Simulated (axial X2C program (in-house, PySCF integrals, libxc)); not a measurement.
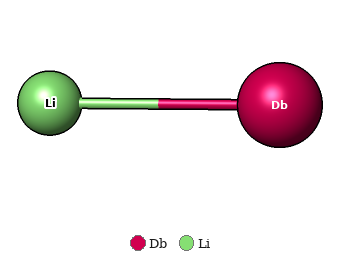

Fig. 1: The molecule at the reference distance of 2.676 Å.

**Relativistic diatomic calculation, with input and output: DbLi**

DbLi, single determinant with Ω = 4. Computed at this level: PBE0, two-component X2C with atomic mean-field Coulomb and Gaunt terms, Db dyall-cv3z, Li dyall-cv3z (cores contracted) (axial X2C program (in-house, PySCF integrals, libxc)).

## Input
```
{"zs": [105, 3], "q": 0, "bas": ["dyall-cv3z", "dyall-cv3z"], "levels": ["PBE0", "HF", "PBE50"], "cc": true, "r0": 2.82, "thr": -1.0, "nmax": 90, "npts": 10, "nst": 2, "ntry": 6}
```

The line is the task of a batch: nuclear charges, charge, bases, the levels to run, a first guess of the distance and further settings. This report covers PBE0 with spin-orbit coupling. The log is that of the reference distance 2.676 Å.

Hardware: 1 thread of Arm Neoverse V1, 24 GiB of memory available, shared host.

The run was one of a batch that the task file lists, launched with:
```bash
python <driver script> task.json out
```

## Log
```
two-component X2C + atomic mean field  PBE0
basis functions 263  fitting functions 1140  grid points 5087
iter        total energy     max residual
   1     -39650.108336253     5.99e+00
   2     -39650.629711757     1.25e-02
   3     -39650.621789750     2.19e-02
   4     -39650.632929768     3.98e-03
   5     -39650.633113441     1.21e-03
   6     -39650.633125952     5.46e-04
   7     -39650.633132664     6.42e-05
   8     -39650.633133023     2.84e-05
   9     -39650.633133227     1.70e-05
  10     -39650.633133358     1.27e-05
  11     -39650.633133392     4.14e-06
  12     -39650.633133400     3.51e-06
  13     -39650.633133402     9.01e-07
converged
one-electron -53599.44170721  Coulomb 14568.37613997  exact exchange -155.08209212  xc functional -477.53922279  nuclear repulsion 62.29103940  atomic mean-field constant -49.23729066
```

## The points of the curve

```tsv
R (Å)	E (hartree)	dipole (D; origin at the first atom, positive when the second is positive)	highest filled (eV)	lowest empty (eV)
2.515	−39650.631944	3.28	−3.16	−1.65
2.596	−39650.632893	3.44	−3.17	−1.66
2.676	−39650.633133	3.58	−3.18	−1.67
2.770	−39650.632756	3.68	−3.21	−1.68
2.863	−39650.631834	3.72	−3.24	−1.71
```

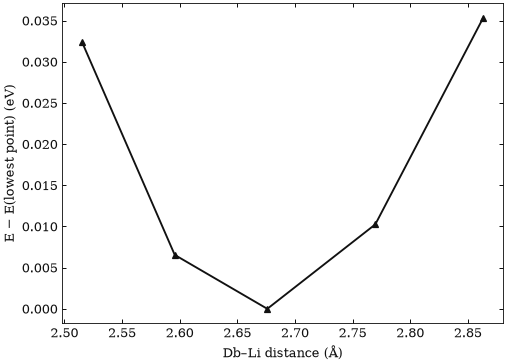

Fig. 2: Energy at 5 bond lengths, for one set of occupations held fixed; the line joins the points. A polynomial of degree 3 through 5 points gives rₑ = 2.669 Å, ωₑ = 303.2 cm⁻¹ and Bₑ = 0.3461 cm⁻¹. The whole curve lies above Db + Li, so the molecule isn't bound against them at this level.

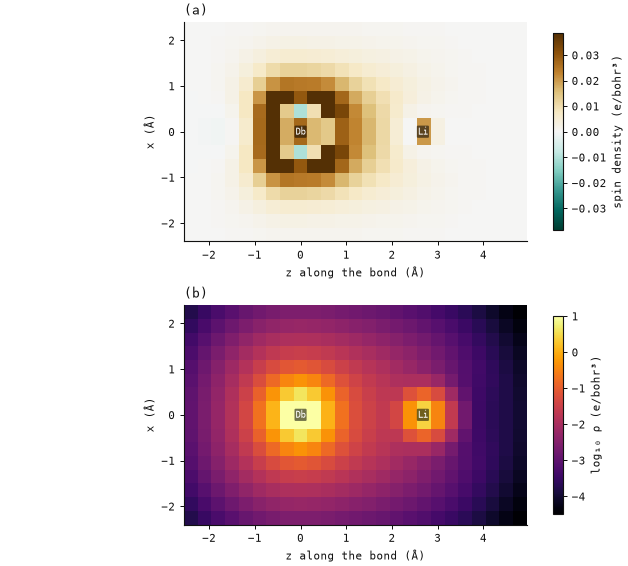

Fig. 3: (a) spin density; (b) electron density on a logarithmic scale, in a plane that holds the axis, at 2.68 Å, on points 0.3 Å apart (one half computed, the other mirrored); the structure near the nuclei is finer than these points.

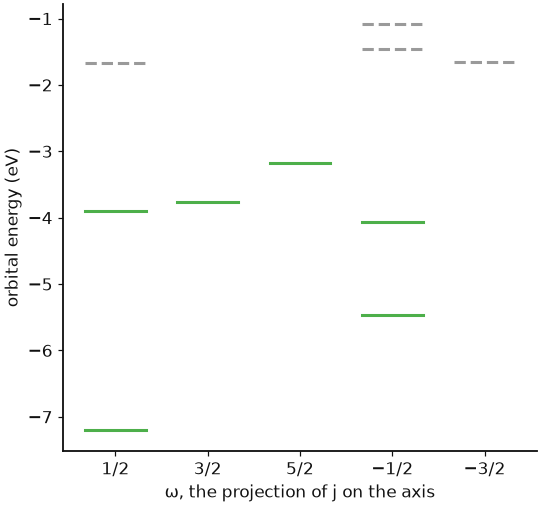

Fig. 4: Orbital energies near the frontier at 2.68 Å, filled (solid) and empty (dashed). The highest filled spinor (5/2; 99 % Db d) lies at −3.18 eV, the lowest empty one (1/2; 32 % Li s, 25 % Db d) at −1.67 eV.

## Summary

- outcome: converged
- bond length rₑ: 2.669 Å
- ωₑ: 303.2 cm⁻¹
- energy at the minimum: −39650.63314 hartree
- depth below the fragments: −0.10 eV
- wall time: 11 s

## Remarks

Caveats: 5 of the 10 points asked for were kept.
